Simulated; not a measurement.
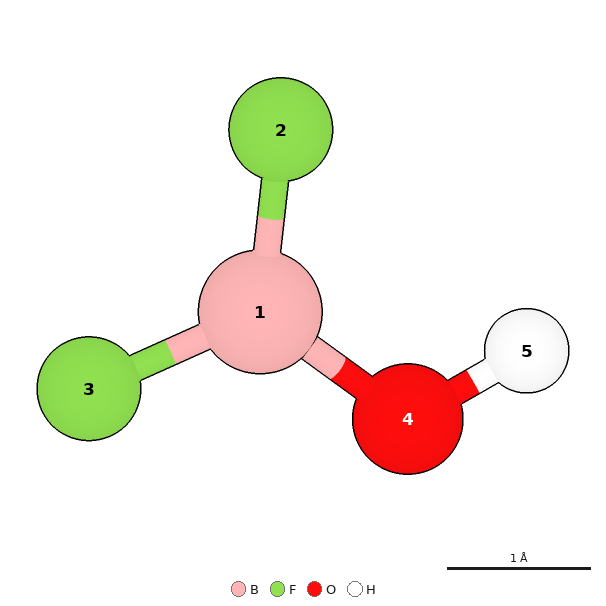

The view is orthographic, and the bar gives the scale. Computed geometry: PBE0-D4/def2-TZVP optimisation.

Reconstruct the coordinates (Å) as seen: x to the right, y up, z towards the viewer, origin at the mean of the atomic positions.

```xyz
5
BF2HO
B   -0.37   0.06   0.09
F   -0.22   1.33   0.43
F   -1.57  -0.48   0.18
O    0.66  -0.69  -0.33
H    1.50  -0.22  -0.37
```

Cost: the PBE0-D4/def2-TZVP relaxation behind this (5 atoms in its input) took 5.5 s of wall time on 4 threads of Arm Neoverse V2. The host was shared, so the time is rough. The program was a development build.
